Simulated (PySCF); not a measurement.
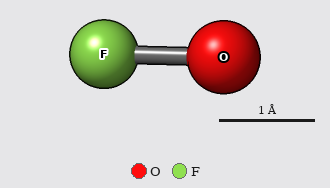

The structure as given in the input (ball-and-stick view, seen at a tilt).

**OF: geometry relaxation**

OF (Oxygen monofluoride), multiplicity 2, SMILES [O]F, computed with HF/6-311G**, UHF (PySCF 2.14.0).

The geometry comes from this level: GFN2-xTB symmetrised.

## The input (input.py)
```python
import numpy
from pyscf import gto, scf, symm
from pyscf.hessian import thermo
from pyscf.geomopt.geometric_solver import kernel as optimise

mol = gto.Mole()
mol.atom = '''
O      0.000000     0.000000    -0.649225
F      0.000000     0.000000     0.649225
'''
mol.charge = 0
mol.verbose = 3
mol.spin = 1
mol.max_memory = 1860
mol.basis = '6-311g**'
mol.build()

mf = scf.UHF(mol)
mf.conv_tol = 1e-10
converged, mol_eq = optimise(mf, maxsteps=60, convergence_set='GAU_TIGHT')
print('converged:', converged)
print(mol_eq.tostring())

mf.reset(mol_eq)
mol = mol_eq
mf.kernel()
if not mf.converged:
    mf = mf.newton().run(mf.mo_coeff, mf.mo_occ)
e_tot = mf.e_tot
print('E(%s) = %.9f' % ('HF', e_tot))
hess = mf.Hessian().kernel()
modes = thermo.harmonic_analysis(mol, hess)
print('frequencies (1/cm)', numpy.round(modes['freq_wavenumber'], 1))
symm.geom.TOLERANCE = 1e-3  # for the symmetry number
th = thermo.thermo(mf, modes['freq_au'], 298.15, 101325)
thermo.dump_thermo(mol, th)
```

Launched with:
```bash
OMP_NUM_THREADS=1 python input.py
```

## Output
```
#|     Arguments passed to driver run_optimizer():      |#
convergence_set           GAU_TIGHT
customengine              <pyscf.geomopt.geometric_solver.PySCFEngine object>
maxiter                   60
----------------------------------------------------------
Custom engine selected.
Bonds will be generated from interatomic distances less than 1.20 times sum of covalent radii
6 internal coordinates being used (instead of 6 Cartesians)
Internal coordinate system (atoms numbered from 1):
Distance 1-2
Translation-X 1-2
Translation-Y 1-2
Translation-Z 1-2
Rotation-A 1-2
Rotation-B 1-2
Rotation-C 1-2
<class 'geometric.internal.Distance'> : 1
<class 'geometric.internal.TranslationX'> : 1
<class 'geometric.internal.TranslationY'> : 1
<class 'geometric.internal.TranslationZ'> : 1
<class 'geometric.internal.RotationA'> : 1
<class 'geometric.internal.RotationB'> : 1
<class 'geometric.internal.RotationC'> : 1
> ===== Optimization Info: ====
> Job type: Energy minimization
> Maximum number of optimization cycles: 60
> Initial / maximum trust radius (Angstrom): 0.100 / 0.300
> Convergence Criteria:
> Will converge when all 5 criteria are reached:
>  |Delta-E| < 1.00e-06
>  RMS-Grad  < 1.00e-05
>  Max-Grad  < 1.50e-05
>  RMS-Disp  < 4.00e-05
>  Max-Disp  < 6.00e-05
> === End Optimization Info ===

Geometry optimization cycle 1
Cartesian coordinates (Angstrom)
 Atom        New coordinates             dX        dY        dZ
   O   0.000000   0.000000  -0.649225    0.000000  0.000000  0.000000
   F   0.000000   0.000000   0.649225    0.000000  0.000000  0.000000

WARN: Mole.unit (angstrom) is changed to Bohr

WARN: HOMO -0.329762741758053 >= LUMO -0.329762741758053

converged SCF energy = -174.171175035902  <S^2> = 0.75917587  2S+1 = 2.0091549
--------------- UHF_Scanner gradients ---------------
         x                y                z
0 O    -0.0000000000     0.0000000000     0.0115706334
1 F     0.0000000000    -0.0000000000    -0.0115706334
----------------------------------------------
cycle 1: E = -174.171175036  dE = -174.171  norm(grad) = 0.0163633
Step    0 : Gradient = 1.157e-02/1.157e-02 (rms/max) Energy = -174.1711750359
Hessian Eigenvalues: 5.00000e-02 5.00000e-02 5.00000e-02 ... 5.00000e-02 5.00000e-02 6.76254e-01

Geometry optimization cycle 2
Cartesian coordinates (Angstrom)
 Atom        New coordinates             dX        dY        dZ
   O   0.000000  -0.000000  -0.653752    0.000000 -0.000000 -0.004527
   F  -0.000000   0.000000   0.653752   -0.000000  0.000000  0.004527
converged SCF energy = -174.171298742321  <S^2> = 0.75993654  2S+1 = 2.009912
--------------- UHF_Scanner gradients ---------------
         x                y                z
0 O    -0.0000000000    -0.0000000000     0.0029920349
1 F     0.0000000000     0.0000000000    -0.0029920349
----------------------------------------------
cycle 2: E = -174.171298742  dE = -0.000123706  norm(grad) = 0.00423138
Step    1 : Displace = 4.527e-03/4.527e-03 (rms/max) Trust = 1.000e-01 (=) Grad = 2.992e-03/2.992e-03 (rms/max) E (change) = -174.1712987423 (-1.237e-04) Quality = 1.250
Hessian Eigenvalues: 5.00000e-02 5.00000e-02 5.00000e-02 ... 5.00000e-02 5.00000e-02 5.01383e-01

Geometry optimization cycle 3
Cartesian coordinates (Angstrom)
 Atom        New coordinates             dX        dY        dZ
   O   0.000000  -0.000000  -0.655331    0.000000  0.000000 -0.001579
   F  -0.000000   0.000000   0.655331   -0.000000 -0.000000  0.001579
converged SCF energy = -174.171308064953  <S^2> = 0.76026029  2S+1 = 2.0102341
--------------- UHF_Scanner gradients ---------------
         x                y                z
0 O    -0.0000000000     0.0000000000     0.0001447655
1 F     0.0000000000    -0.0000000000    -0.0001447655
----------------------------------------------
cycle 3: E = -174.171308065  dE = -9.32263e-06  norm(grad) = 0.000204729
Step    2 : Displace = 1.579e-03/1.579e-03 (rms/max) Trust = 1.414e-01 (+) Grad = 1.448e-04/1.448e-04 (rms/max) E (change) = -174.1713080650 (-9.323e-06) Quality = 1.044
Hessian Eigenvalues: 5.00000e-02 5.00000e-02 5.00000e-02 ... 5.00000e-02 5.00000e-02 4.77124e-01

Geometry optimization cycle 4
Cartesian coordinates (Angstrom)
 Atom        New coordinates             dX        dY        dZ
   O   0.000000  -0.000000  -0.655411    0.000000 -0.000000 -0.000080
   F  -0.000000   0.000000   0.655411   -0.000000  0.000000  0.000080
converged SCF energy = -174.171308087209  <S^2> = 0.76027588  2S+1 = 2.0102496
--------------- UHF_Scanner gradients ---------------
         x                y                z
0 O    -0.0000000000     0.0000000000     0.0000013294
1 F     0.0000000000    -0.0000000000    -0.0000013294
----------------------------------------------
cycle 4: E = -174.171308087  dE = -2.2256e-08  norm(grad) = 1.88001e-06
Step    3 : Displace = 8.028e-05/8.028e-05 (rms/max) Trust = 2.000e-01 (+) Grad = 1.329e-06/1.329e-06 (rms/max) E (change) = -174.1713080872 (-2.226e-08) Quality = 1.013
Hessian Eigenvalues: 5.00000e-02 5.00000e-02 5.00000e-02 ... 5.00000e-02 5.00000e-02 4.72743e-01

Geometry optimization cycle 5
Cartesian coordinates (Angstrom)
 Atom        New coordinates             dX        dY        dZ
   O   0.000000  -0.000000  -0.655412    0.000000 -0.000000 -0.000001
   F  -0.000000   0.000000   0.655412   -0.000000  0.000000  0.000001
converged SCF energy = -174.171308087222  <S^2> = 0.76027663  2S+1 = 2.0102504
--------------- UHF_Scanner gradients ---------------
         x                y                z
0 O     0.0000000000    -0.0000000000     0.0000000569
1 F    -0.0000000000     0.0000000000    -0.0000000569
----------------------------------------------
cycle 5: E = -174.171308087  dE = -1.26192e-11  norm(grad) = 8.05261e-08
```

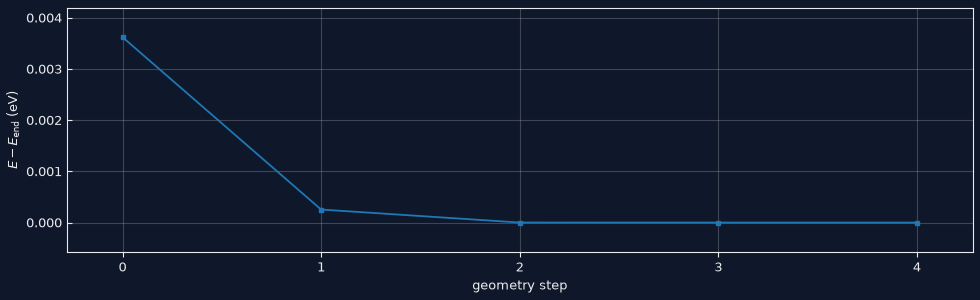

Progress of the relaxation, step by step (steps are counted from 0). Over 4 geometry steps the energy falls by 0.004 eV. The largest force component goes from 0.59 to under 0.0001 eV/Å. The largest moves after the best rigid fit, 0.006 Å, are those of O1 and F2. By element the largest moves are O 0.006 Å, F 0.006 Å. Among the contacts that change: O1–F2 1.298 → 1.311 Å. (Atoms are counted from 1 in the order of the input.)

```
Step    4 : Displace = 7.440e-07/7.440e-07 (rms/max) Trust = 2.828e-01 (+) Grad = 5.694e-08/5.694e-08 (rms/max) E (change) = -174.1713080872 (-1.262e-11) Quality = 6.751
Hessian Eigenvalues: 5.00000e-02 5.00000e-02 5.00000e-02 ... 5.00000e-02 5.00000e-02 4.72743e-01
Converged! =D

converged: True
O           0.00000000       -0.00000000       -0.65541205
F          -0.00000000        0.00000000        0.65541205

WARN: HOMO -0.332538195747692 >= LUMO -0.332538195747692

converged SCF energy = -174.171308087227  <S^2> = 0.76027795  2S+1 = 2.0102517
E(HF) = -174.171308087
frequencies (1/cm) [1196.1]
temperature 298.1500 [K]
pressure 101325.00 [Pa]
Rotational constants [GHz] inf 33.86525 33.86525
Symmetry number 1
Zero-point energy (ZPE) 0.00272 [Eh]   7154.073 [J/mol]
                           tot       elec      trans        rot        vib
Entropy [J/mol/K]       210.674      5.763    153.086     51.649      0.176
Cv [J/mol/K]             21.654      0.000     12.472      8.314      0.868
Cp [J/mol/K]             29.969      0.000     20.786      8.314      0.868
Internal energy [J/mol]                      3718.434   2478.956   7198.768
Internal energy [Eh]   -174.16621  -174.17131
Enthalpy [J/mol]                             6197.391   2478.956   7198.768
Enthalpy [Eh]          -174.16526
Gibbs free energy [J/mol]                  -39445.229 -12920.119   7146.342
Gibbs free energy [Eh] -174.18919
```

## Trajectory as extended XYZ (Å, eV, eV/Å), 5 frames, from step=0 to step=4
```
2
Properties=species:S:1:pos:R:3:forces:R:3 step=0 energy=-4739.43912
O     0.0000    0.0000   -0.6492    0.0000   0.0000  -0.5950
F     0.0000    0.0000    0.6492    0.0000   0.0000   0.5950
2
Properties=species:S:1:pos:R:3:forces:R:3 step=1 energy=-4739.44248
O     0.0000    0.0000   -0.6538    0.0000   0.0000  -0.1539
F     0.0000    0.0000    0.6538    0.0000   0.0000   0.1539
2
Properties=species:S:1:pos:R:3:forces:R:3 step=2 energy=-4739.44274
O     0.0000    0.0000   -0.6553    0.0000   0.0000  -0.0074
F     0.0000    0.0000    0.6553    0.0000   0.0000   0.0074
2
Properties=species:S:1:pos:R:3:forces:R:3 step=3 energy=-4739.44274
O     0.0000    0.0000   -0.6554    0.0000   0.0000  -0.0001
F     0.0000    0.0000    0.6554    0.0000   0.0000   0.0001
2
Properties=species:S:1:pos:R:3:forces:R:3 step=4 energy=-4739.44274
O     0.0000    0.0000   -0.6554    0.0000   0.0000   0.0000
F     0.0000    0.0000    0.6554    0.0000   0.0000   0.0000
```

## Results in brief

```json
{"quantity": "outcome", "value": "converged"}
{"quantity": "total energy", "value": "−174.171308 hartree"}
{"quantity": "basis functions", "value": "36"}
{"quantity": "⟨S²⟩", "value": "0.760"}
{"quantity": "zero-point energy", "value": "0.002725 hartree"}
{"quantity": "dipole moment", "value": "0.38 D"}
{"quantity": "wavenumbers, lowest and highest", "value": "1196 cm⁻¹"}
{"quantity": "hardware", "value": "1 thread of Arm Neoverse V2, 24 GiB of memory available, shared host"}
{"quantity": "wall time", "value": "2.9 s"}
{"quantity": "peak memory", "value": "0.13 GiB"}
```
